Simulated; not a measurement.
# GaAs: how the settings move a single-point run

How sensitive is a single-point run of GaAs to its settings? A reference run comes first, then six runs with altered input. The cell is built on a prototype (CsCl type) and needn't be the phase found in nature.

Method: reference: DFT, r2SCAN, plane waves, PAW.

8 further runs of the same task are left out: 7 for a known fault of the program, 1 that didn't finish.

**1. The structure to begin with**

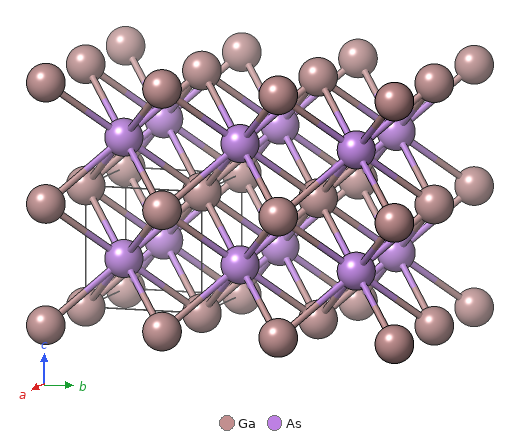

The starting structure, seen slightly off an axis (gallium pink, arsenic purple). 2×3×2 cells are drawn. Atoms on the faces are drawn again on the opposite ones.

As a file:

```
CELL_PARAMETERS angstrom
3.32867 0.00000 0.00000
0.00000 3.32867 0.00000
0.00000 0.00000 3.32867
ATOMIC_POSITIONS crystal
Ga 0.00000 0.00000 0.00000
As 0.50000 0.50000 0.50000
```

**2. Baseline**

File input.yaml:

```yaml
crystal:
  lattice:
    - [3.3286687154, 0.0, 0.0]
    - [0.0, 3.3286687154, 0.0]
    - [0.0, 0.0, 3.3286687154]
  atoms:
    - { symbol: Ga, position: [0.0, 0.0, 0.0] }
    - { symbol: As, position: [0.5, 0.5, 0.5] }
kpoints:
  mp_grid: { grid: [6, 6, 6] }
hamiltonian:
  xc: r2scan
scf:
  occupations: { method: fermi_dirac, width: 0.02 }
  n_extra_bands: 4
output:
  forces: true
  stress: true
  eigenvalues: true
```

The run is started by

```console
> dft run input.yaml --threads 4 --pin off --max-ram 3686MiB --backend cpu --events-out ev --progress --plain --runs-dir out
```

Standard output, cut to the lines that bear on the results:

```text
Warning: RAYON_NUM_THREADS=4 ignored (pool sized by the plan → 4); use --threads N
scf.n_extra_bands = 4 over 14 filled bands (N_el = 28.0): the run solves 18 bands
[...]
Pseudopotentials: kind: paw
Pseudopotential: Ga, paw, valence charge 13, recommended cutoff 500 eV (meta_gga), Ga.paw
Pseudopotential: As, paw, valence charge 15, recommended cutoff 500 eV (meta_gga), As.paw
Functional definition: r2SCAN
[...]
Crystal: 2 atoms, lattice volume = 36.882 Å³
Basis set: ecut = 500 eV, 925 PW (Γ), exchange–correlation on 100×100×100 points (64 copies of the dense FFT grid, shifted against one another)
Bands: 18, of which v1, the nominal top of the filled ones, is band 14 counted from 1 (13 counted from 0)
Symmetry: 48 space group operations
Space group: Pm-3m (ITA 221), of the structure as read, at distance tolerance 3.3e-5 Å
k-points: 20 of 216
[...]
SCF iter   1: F=—  HF=-8654.179651 eV  |F-HF|=—  |Δ(HF+E_count)|=         —  Δρ=8.24e-3  dr2=1.20e-2  dr2_τ=8.26e-4  ethr=1.77e-3  ⟨swp⟩=5.9  Hψ=1612  notcnv=0
[...]
SCF iter   7: F=-8654.203401 eV  HF=-8654.203401 eV  |F-HF|=5.01e-9  |Δ(HF+E_count)|=   4.89e-7  Δρ=4.54e-6  dr2=5.00e-9  dr2_τ=9.16e-11  ethr=3.57e-10  ⟨swp⟩=5.8  Hψ=1504  notcnv=0
[...]
SCF converged after 7 iterations
Free energy (F): -8654.203401 eV
[...]
E sigma→0 (E₀):  -8654.202799 eV
Entropy (-TS):   -0.001204 eV (-0.602 meV/atom)
Fermi energy:    11.215506 eV
[...]
--- Forces (eV/Å), atoms counted from 1 ---
  atom   1  Ga     0.00000000    -0.00000000     0.00000000
  atom   2  As     0.00000000    -0.00000000     0.00000000
[...]
--- Stress (GPa, compression-positive) ---
        0.428147       0.000000      -0.000000
        0.000000       0.428147      -0.000000
        0.000000      -0.000000       0.428147
  P = ⅓ Tr σ = 0.4281 GPa (4.281 kbar)
--- Band table (eV; the first three rows and the last of 20) ---
  k-point 0: bands = ["-25.3841", "-25.3841", "-25.3752", "-25.3752", "-25.3752", "-4.1435", "-4.1435", "-4.0399", "-4.0399", "-4.0399", "-3.0668", "9.4163", "10.4587", "10.4587", "10.4587", "16.4770", "16.4770", "21.7832"]
[...]
```

It took 1.9 s on 4 threads of Arm Neoverse N1, shared host; peak memory 0.39 GiB.

**3. Variant: mp_grid.grid [8, 8, 1]**

Edit input.yaml of step 2 so:

```diff
@@ -9,3 +9,3 @@
 kpoints:
-  mp_grid: { grid: [6, 6, 6] }
+  mp_grid: { grid: [8, 8, 1] }
 hamiltonian:
```

The run is started by

```console
> dft run input.yaml --threads 4 --pin off --max-ram 3686MiB --backend cpu --events-out ev --progress --plain --runs-dir out
```

Standard output, cut to the lines that bear on the results:

```text
Warning: crystal.symmetry: narrowed to the stabiliser of the k-point mesh — unitary ops 48 → 16; excluded 32 operations that carry a point of the 8×8×1 mesh (shift [0, 0, 0]) off the mesh (the run samples exactly the mesh kpoints.mp_grid names, as under crystal.symmetry.detect: false, and [...]
Warning: RAYON_NUM_THREADS=4 ignored (pool sized by the plan → 4); use --threads N
scf.n_extra_bands = 4 over 14 filled bands (N_el = 28.0): the run solves 18 bands
[...]
Pseudopotentials: kind: paw
Pseudopotential: Ga, paw, valence charge 13, recommended cutoff 500 eV (meta_gga), Ga.paw
Pseudopotential: As, paw, valence charge 15, recommended cutoff 500 eV (meta_gga), As.paw
Functional definition: r2SCAN
[...]
Crystal: 2 atoms, lattice volume = 36.882 Å³
Basis set: ecut = 500 eV, 925 PW (Γ), exchange–correlation on 100×100×100 points (64 copies of the dense FFT grid, shifted against one another)
Bands: 18, of which v1, the nominal top of the filled ones, is band 14 counted from 1 (13 counted from 0)
Symmetry: 16 space group operations
k-points: 15 of 64
[...]
SCF iter   1: F=—  HF=-8651.654484 eV  |F-HF|=—  |Δ(HF+E_count)|=         —  Δρ=1.77e-2  dr2=1.29e-1  dr2_τ=4.86e-3  ethr=1.77e-3  ⟨swp⟩=5.9  Hψ=1194  notcnv=0
[...]
SCF iter   7: F=-8651.813575 eV  HF=-8651.813575 eV  |F-HF|=5.72e-8  |Δ(HF+E_count)|=   6.36e-7  Δρ=1.21e-5  dr2=2.69e-8  dr2_τ=9.17e-10  ethr=3.57e-10  ⟨swp⟩=5.0  Hψ=1157  notcnv=0
[...]
SCF converged after 7 iterations
Free energy (F): -8651.813575 eV
[...]
E sigma→0 (E₀):  -8651.812806 eV
Entropy (-TS):   -0.001537 eV (-0.768 meV/atom)
Fermi energy:    12.332784 eV
[...]
--- Forces (eV/Å), atoms counted from 1 ---
  atom   1  Ga    -0.00000000     0.00000000     0.00000000
  atom   2  As     0.00000000     0.00000000     0.00000000
[...]
--- Stress (GPa, compression-positive) ---
       33.310922       0.000000       0.000000
        0.000000      33.310922       0.000000
        0.000000       0.000000     -33.187917
  P = ⅓ Tr σ = 11.1446 GPa (111.446 kbar)
--- Band table (eV; the first three rows and the last of 15) ---
  k-point 0: bands = ["-24.9557", "-24.9459", "-24.9306", "-24.9223", "-24.9223", "-4.2552", "-4.2483", "-4.1564", "-4.1485", "-4.1485", "-2.9121", "9.4536", "10.3961", "10.5672", "10.5672", "16.5712", "16.7412", "21.7542"]
[...]
```

Wall time 1.6 s (4 threads of Arm Neoverse N1, shared host); peak memory 0.38 GiB.

Changing the k-point mesh moves the energy by +1.19 eV/atom, and the pressure goes from 0.4 to 11.1 GPa. The energy is not variational in the mesh, so the sign tells nothing.

**4. Variant: xc_grid 1**

Edit input.yaml of step 2 so:

```diff
@@ -19 +19,3 @@
   eigenvalues: true
+basis:
+  xc_grid: 1
```

The run is started by

```console
> dft run input.yaml --threads 4 --pin off --max-ram 3686MiB --backend cpu --events-out ev --progress --plain --runs-dir out
```

Standard output, cut to the lines that bear on the results:

```text
Warning: RAYON_NUM_THREADS=4 ignored (pool sized by the plan → 4); use --threads N
scf.n_extra_bands = 4 over 14 filled bands (N_el = 28.0): the run solves 18 bands
[...]
Pseudopotentials: kind: paw
Pseudopotential: Ga, paw, valence charge 13, recommended cutoff 500 eV (meta_gga), Ga.paw
Pseudopotential: As, paw, valence charge 15, recommended cutoff 500 eV (meta_gga), As.paw
Functional definition: r2SCAN
[...]
Crystal: 2 atoms, lattice volume = 36.882 Å³
Basis set: ecut = 500 eV, 925 PW (Γ)
Bands: 18, of which v1, the nominal top of the filled ones, is band 14 counted from 1 (13 counted from 0)
Symmetry: 48 space group operations
Space group: Pm-3m (ITA 221), of the structure as read, at distance tolerance 3.3e-5 Å
k-points: 20 of 216
[...]
SCF iter   1: F=—  HF=-8654.179242 eV  |F-HF|=—  |Δ(HF+E_count)|=         —  Δρ=8.24e-3  dr2=1.20e-2  dr2_τ=8.25e-4  ethr=1.77e-3  ⟨swp⟩=5.9  Hψ=1612  notcnv=0
[...]
SCF iter   7: F=-8654.203025 eV  HF=-8654.203025 eV  |F-HF|=4.30e-9  |Δ(HF+E_count)|=   5.49e-7  Δρ=4.63e-6  dr2=5.34e-9  dr2_τ=9.60e-11  ethr=3.57e-10  ⟨swp⟩=5.8  Hψ=1509  notcnv=0
[...]
SCF converged after 7 iterations
Free energy (F): -8654.203025 eV
[...]
E sigma→0 (E₀):  -8654.202422 eV
Entropy (-TS):   -0.001206 eV (-0.603 meV/atom)
Fermi energy:    11.215673 eV
[...]
--- Forces (eV/Å), atoms counted from 1 ---
  atom   1  Ga    -0.00000000     0.00000000     0.00000000
  atom   2  As     0.00000000    -0.00000000    -0.00000000
[...]
--- Stress (GPa, compression-positive) ---
        0.417838       0.000000      -0.000000
        0.000000       0.417838       0.000000
        0.000000       0.000000       0.417838
  P = ⅓ Tr σ = 0.4178 GPa (4.178 kbar)
--- Band table (eV; the first three rows and the last of 20) ---
  k-point 0: bands = ["-25.3844", "-25.3844", "-25.3756", "-25.3756", "-25.3756", "-4.1439", "-4.1439", "-4.0397", "-4.0397", "-4.0397", "-3.0668", "9.4162", "10.4588", "10.4588", "10.4588", "16.4769", "16.4769", "21.7828"]
[...]
```

Run time: 1.7 s. Hardware: 4 threads of Arm Neoverse N1, shared host; peak memory 0.34 GiB.

Changing the numerical grids hardly moves the energy: +0.2 meV/atom.

**5. Changing settings: mixing.ndim 30**

Edit input.yaml of step 2 so:

```diff
@@ -15,2 +15,4 @@
   n_extra_bands: 4
+  mixing: { ndim: 30 }
+  max_iter: 96
 output:
```

The run is started by

```console
> dft run input.yaml --threads 4 --pin off --max-ram 3686MiB --backend cpu --events-out ev --progress --plain --runs-dir out
```

Standard output, cut to the lines that bear on the results:

```text
Warning: RAYON_NUM_THREADS=4 ignored (pool sized by the plan → 4); use --threads N
scf.n_extra_bands = 4 over 14 filled bands (N_el = 28.0): the run solves 18 bands
[...]
Pseudopotentials: kind: paw
Pseudopotential: Ga, paw, valence charge 13, recommended cutoff 500 eV (meta_gga), Ga.paw
Pseudopotential: As, paw, valence charge 15, recommended cutoff 500 eV (meta_gga), As.paw
Functional definition: r2SCAN
[...]
Crystal: 2 atoms, lattice volume = 36.882 Å³
Basis set: ecut = 500 eV, 925 PW (Γ), exchange–correlation on 100×100×100 points (64 copies of the dense FFT grid, shifted against one another)
Bands: 18, of which v1, the nominal top of the filled ones, is band 14 counted from 1 (13 counted from 0)
Symmetry: 48 space group operations
Space group: Pm-3m (ITA 221), of the structure as read, at distance tolerance 3.3e-5 Å
k-points: 20 of 216
[...]
SCF iter   7: F=-8654.203401 eV  HF=-8654.203401 eV  |F-HF|=5.01e-9  |Δ(HF+E_count)|=   4.89e-7  Δρ=4.54e-6  dr2=5.00e-9  dr2_τ=9.16e-11  ethr=3.57e-10  ⟨swp⟩=5.8  Hψ=1504  notcnv=0
[...]
SCF converged after 7 iterations
Free energy (F): -8654.203401 eV
[...]
E sigma→0 (E₀):  -8654.202799 eV
Entropy (-TS):   -0.001204 eV (-0.602 meV/atom)
Fermi energy:    11.215506 eV
[...]
--- Forces (eV/Å), atoms counted from 1 ---
  atom   1  Ga     0.00000000    -0.00000000     0.00000000
  atom   2  As     0.00000000    -0.00000000     0.00000000
[...]
--- Stress (GPa, compression-positive) ---
        0.428147       0.000000      -0.000000
        0.000000       0.428147      -0.000000
        0.000000      -0.000000       0.428147
  P = ⅓ Tr σ = 0.4281 GPa (4.281 kbar)
--- Band table (eV; the first three rows and the last of 20) ---
  k-point 0: bands = ["-25.3841", "-25.3841", "-25.3752", "-25.3752", "-25.3752", "-4.1435", "-4.1435", "-4.0399", "-4.0399", "-4.0399", "-3.0668", "9.4163", "10.4587", "10.4587", "10.4587", "16.4770", "16.4770", "21.7832"]
[...]
```

Run time: 1.9 s. Hardware: 4 threads of Arm Neoverse N1, shared host; peak memory 0.39 GiB.

Energy and cycle count are those of the reference, so the change (mixing) left the result and the number of cycles as they were.

(Part 1 of 2 ends here.)
